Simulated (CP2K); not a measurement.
# BNH3O2 (SMILES NB([O])O) at GFN2-xTB

Aim: the vertical ionisation energy of BNH3O2 at GFN2-xTB, from 2 runs. 

The calculation is run with CP2K 2026.2.

1 further run of the same task is left out (set aside as unsound or not needed).

## Step 1: The system as given

BNH3O2 has 7 atoms, charge 0, and is taken as a doublet. SMILES: `NB([O])O`. Geometry: relaxed at GFN2-xTB. This is one conformer, not always the lowest.

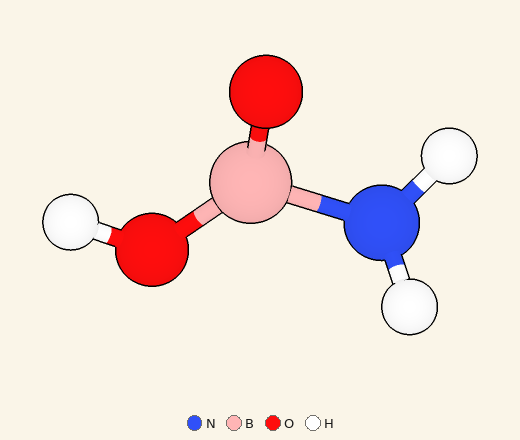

Viewed from a chosen angle; nitrogen blue, boron pink, oxygen red, hydrogen white.

## Step 2: Energy and gradient at GFN2-xTB

Contents of mol.inp:

```
&GLOBAL
 PROJECT_NAME mol
 RUN_TYPE ENERGY_FORCE
 PRINT_LEVEL MEDIUM
&END GLOBAL

&FORCE_EVAL
 METHOD QS
 &DFT
  CHARGE 0
  MULTIPLICITY 2
  UKS T
  # Quickstep
  &QS
   METHOD XTB
   EPS_DEFAULT 1.0E-10
   &XTB
    GFN_TYPE TBLITE
    &TBLITE
     METHOD GFN2
    &END TBLITE
    CHECK_ATOMIC_CHARGES F
   &END XTB
  &END QS
  # cluster boundary conditions
  &POISSON
   PERIODIC NONE
   POISSON_SOLVER ANALYTIC
  &END POISSON
  # SCF settings
  &SCF
   SCF_GUESS ATOMIC
   EPS_SCF 1.0E-07
   MAX_SCF 150
   ADDED_MOS 8
   &DIAGONALIZATION
    ALGORITHM STANDARD
   &END DIAGONALIZATION
   &MIXING
    METHOD DIRECT_P_MIXING
    ALPHA 0.4
   &END MIXING
   &SMEAR ON
    METHOD FERMI_DIRAC
    ELECTRONIC_TEMPERATURE [K] 300
   &END SMEAR
  &END SCF
  &PRINT
   &MOMENTS
    PERIODIC F
    REFERENCE COM
    MAX_MOMENT 1
   &END MOMENTS
   &MO ON
    ENERGIES T
    OCCUPATION_NUMBERS T
    NDIGITS 6
    &EACH
     QS_SCF 0
    &END EACH
    ADD_LAST NUMERIC
   &END MO
   &HIRSHFELD OFF
   &END HIRSHFELD
  &END PRINT
 &END DFT
 # atoms, cell and kinds
 &SUBSYS
  &CELL
   ABC [angstrom] 18.8 19 18.4
   PERIODIC NONE
  &END CELL
  &COORD
   UNIT bohr
   N     -1.5151446     1.4490798     0.1871207
   B      0.3257699    -0.7173400     0.0785559
   O      0.5542756    -1.5392197     2.3575278
   O      1.4062964    -1.2059098    -2.1784385
   H     -0.6950602     3.1656692     0.0013984
   H     -2.6669138     1.4180883     1.7091817
   H      2.5907956    -2.5703866    -2.1553460
  &END COORD
  &TOPOLOGY
   &CENTER_COORDINATES
   &END CENTER_COORDINATES
  &END TOPOLOGY
 &END SUBSYS
 &PRINT
  &FORCES ON
  &END FORCES
 &END PRINT
&END FORCE_EVAL
```

Command:

```sh
OMP_NUM_THREADS=1 cp2k.psmp mol.inp > mol.out
```

What it wrote:

```text
CP2K| version string:                                       CP2K version 2026.2
 CP2K| Input file name                                                   mol.inp

 GLOBAL| Basis set file name                                           BASIS_SET
 GLOBAL| Potential file name                                           POTENTIAL
 GLOBAL| Coordinate file name                                      __STD_INPUT__
 GLOBAL| Method name                                                        CP2K
 GLOBAL| Project name                                                        mol
 GLOBAL| Run type                                                   ENERGY_FORCE
 GLOBAL| FFT library                                                       FFTW3
 GLOBAL| Diagonalization library                                       ScaLAPACK
 GLOBAL| Global print level                                               MEDIUM
 GLOBAL| Total number of message passing processes                             1
 GLOBAL| Number of threads for this process                                    1
 GLOBAL| CPU model name                                 Intel(R) Xeon(R) 6975P-C

 CELL| Volume [angstrom^3]:                                          6572.480000
 CELL| Vector a [angstrom]:      18.800     0.000     0.000   |a| =    18.800000
 CELL| Vector b [angstrom]:       0.000    19.000     0.000   |b| =    19.000000
 CELL| Vector c [angstrom]:       0.000     0.000    18.400   |c| =    18.400000
 CELL| Angle (b,c), alpha [degree]:                                    90.000000
 CELL| Angle (a,c), beta  [degree]:                                    90.000000
 CELL| Angle (a,b), gamma [degree]:                                    90.000000
 CELL| Numerically orthorhombic:                                             YES
 CELL| Periodicity                                                          NONE

 GENERATE|  Preliminary Number of Bonds generated:                             0
 GENERATE|  Achieved consistency in connectivity generation.

                  #####   #####        #     #   #     #       #
                 #     # #     #      #    ##### #     #   # #####  ####
                 #     # #           #       #   ###   #       #   #    #
                 #     #  #####     #        #   #  #  #   #   #   ######
                 #   # #       #   #         #   #   # #   #   #   #
                 #    #  #     #  #          #   #  #  # # #   #    #   #
                  #### #  #####  #           #   ###   ##  #   #     ###

                                   GFN2-xTB
                                 Version 0.0

 xTB| Parameter file                                             xTB1_parameters
 xTB| Basis expansion STO-NG                                                   6
 xTB| Basis expansion STO-NG for Hydrogen                                      4
 xTB| Repulsive pair potential accuracy                               0.1000E-09
 xTB| Repulsive enhancement factor                                      0.000000
 xTB| Halogen interaction potential                                            T
 xTB| Halogen interaction potential cutoff radius                         20.000
 xTB| Nonbonded interactions                                                   F
 xTB| vdW potential type:                                              DFTD3(BJ)
 xTB| D3 Dispersion: Parameter                                         dftd3.dat
 xTB| Huckel constants ks kp kd                        1.850     2.250     2.000
 xTB| Huckel constants ksp k2sh                                  2.080     2.850
 xTB| Mataga-Nishimoto exponent                                            2.000
 xTB| Repulsion potential exponent                                         1.500
 xTB| Coordination number scaling kcn(s) kcn(p) kc     0.006    -0.003    -0.005
 xTB| Electronegativity scaling                                           -0.007
 xTB| Halogen potential scaling kxr kx2                          1.300     0.440
 xTB| SCC mixer:                                                       AUTO
 xTB| tblite accuracy:                                                 1.000E+00
 xTB| tblite SCC mixer damping:                                            0.400
 xTB| tblite SCC mixer iterations:                                           250
 xTB| tblite SCC mixer memory:                                               250
 xTB| tblite SCC mixer solver:                                         GVD
 xTB| tblite SCC mixer omega0:                                         1.000E-02
 xTB| tblite SCC mixer min weight:                                     1.000E+00
 xTB| tblite SCC mixer max weight:                                     1.000E+05
 xTB| tblite SCC mixer weight factor:                                  1.000E-02

 ATOMIC KIND INFORMATION

  1. Atomic kind: N                                     Number of atoms:       1

     Orbital Basis Set                                                 N _STO-4G

       Number of orbital shell sets:                                           2
       Number of orbital shells:                                               2
       Number of primitive Cartesian functions:                                8
       Number of Cartesian basis functions:                                    4
       Number of spherical basis functions:                                    4
       Norm type:                                                              3

     AE Potential information for                                       Nitrogen
       Gaussian exponent of the core charge distribution:               3.555556
       Electronic configuration (s p d ...):                       2   3   0   0

[... 126 lines left out ...]
  Step     Update method      Time    Convergence         Total energy    Change
[... 20 lines left out ...]
  *** SCF run converged in    18 steps ***

  Core Hamiltonian energy:                                    -14.00843502083777
  Repulsive potential energy:                                   0.10292618256257
  Electrostatic energy:                                         0.09159029323273
  Self-consistent dispersion energy:                           -0.00224885004858
  Non-self consistent dispersion energy:                        0.00000027718793
  Correction for halogen bonding:                               0.00000000000000
  Electronic entropic energy:                                  -0.00000000441807
  Fermi energy:                                                -0.40556914281104

  Total energy:                                               -13.82516354382099
  Total energy (extrapolated to T->0):                        -13.82516354161195

 MULLIKEN POPULATION ANALYSIS

 # Atom  Element  Kind  Atomic population (alpha,beta)   Net charge  Spin moment
      1   N          1           2.920563     2.384951    -0.305514     0.535611
      2   B          2           1.209579     1.293175     0.497246    -0.083595
      3   O          3           3.522928     2.916146    -0.439075     0.606782
      4   O          3           3.239319     3.229474    -0.468793     0.009846
      5   H          4           0.383715     0.417927     0.198358    -0.034213
      6   H          4           0.381171     0.415506     0.203323    -0.034335
      7   H          4           0.342724     0.342821     0.314454    -0.000097
 # Total charge and spin        12.000000    11.000000    -0.000000

 TB_DIPOLE| Dipole type                                             non-periodic
 TB_DIPOLE| Ref. Point [Bohr]      18.01689798      17.16429494      17.39431819
 TB_DIPOLE| Moment [a.u.]          -0.14317334       0.54974144      -0.36196537
 TB_DIPOLE| Moment [Debye]         -0.36391029       1.39730323      -0.92002412
 TB_DIPOLE| Derivative [a.u.]       0.00000000       0.00000000       0.00000000

 MO| ALPHA EIGENVALUES AND OCCUPATION NUMBERS
 MO|
 MO|  Index      Eigenvalue [a.u.]        Eigenvalue [eV]             Occupation
 MO|      1              -0.690688             -18.794581               1.000000
 MO|      2              -0.680609             -18.520320               1.000000
 MO|      3              -0.638848             -17.383945               1.000000
[... 15 lines of this table left out ...]
 MO|     19               0.747534              20.341425               0.000000
 MO| Sum:                                                              12.000000
 MO| E(Fermi):           -0.405569 a.u.        -11.036098 eV

 MO| BETA EIGENVALUES AND OCCUPATION NUMBERS
 MO|
 MO|  Index      Eigenvalue [a.u.]        Eigenvalue [eV]             Occupation
 MO|      1              -0.690482             -18.788973               1.000000
 MO|      2              -0.654011             -17.796549               1.000000
 MO|      3              -0.622091             -16.927965               1.000000
[... 15 lines of this table left out ...]
 MO|     19               0.752202              20.468460               0.000000
 MO| Sum:                                                              11.000000
 MO| E(Fermi):           -0.405569 a.u.        -11.036098 eV

 ENERGY| Total FORCE_EVAL ( QS ) energy [hartree]            -13.825163543820990

 FORCES| Atomic forces [hartree/bohr]
 FORCES|   Atom     x               y               z               |f|
 FORCES|      1  3.43763332E-04 -2.40427024E-04  1.11153033E-04   4.33973938E-04
 FORCES|      2 -3.20609402E-04  5.61026807E-04 -1.55905611E-03   1.68766034E-03
 FORCES|      3  2.48585610E-04 -4.50481977E-04  1.22048769E-03   1.32450708E-03
[... 4 lines of this table left out ...]
 FORCES| Sum    -1.26628037E-16  1.10995197E-17 -2.53974359E-17
 FORCES| Total atomic force                                       1.29625958E-16

 MEMORY| Estimated peak process memory [MiB]                                 189

 -------------------------------------------------------------------------------
 ----                             MULTIGRID INFO                            ----
 -------------------------------------------------------------------------------
 total grid count     :           756              cutoff [a.u.]            1.00

 -------------------------------------------------------------------------------
 -                                                                             -
 -                                T I M I N G                                  -
 -                                                                             -
 -------------------------------------------------------------------------------
 SUBROUTINE                       CALLS  ASD         SELF TIME        TOTAL TIME
                                MAXIMUM       AVERAGE  MAXIMUM  AVERAGE  MAXIMUM
 CP2K                                 1  1.0    0.003    0.003    0.047    0.047
 qs_forces                            1  2.0    0.000    0.000    0.040    0.040
 qs_energies                          1  3.0    0.000    0.000    0.039    0.039
 scf_env_do_scf                       1  4.0    0.000    0.000    0.035    0.035
 scf_env_do_scf_inner_loop           18  5.0    0.003    0.003    0.035    0.035
 qs_scf_new_mos                      18  6.0    0.000    0.000    0.027    0.027
 cp_dbcsr_plus_fm_fm_t               40  7.9    0.000    0.000    0.015    0.015
 calculate_dm_sparse                 38  7.0    0.000    0.000    0.015    0.015
 dbcsr_multiply_generic              40  8.9    0.001    0.001    0.012    0.012
 make_m2s                            80  9.9    0.000    0.000    0.007    0.007
 copy_dbcsr_to_fm                    72  7.4    0.000    0.000    0.006    0.006
 dbcsr_complete_redistribute        151  9.2    0.002    0.002    0.006    0.006
 eigensolver                         37  7.0    0.001    0.001    0.005    0.005
 qs_diis_b_step                      17  7.0    0.000    0.000    0.004    0.004
 rebuild_ks_matrix                   19  6.8    0.000    0.000    0.004    0.004
 -------------------------------------------------------------------------------

 -------------------------------------------------------------------------------
```

It took 0.88 s on 1 thread of Intel Xeon 6975P-C (Granite Rapids), shared host; peak memory 0.19 GiB.

[end of part 1 of 2]
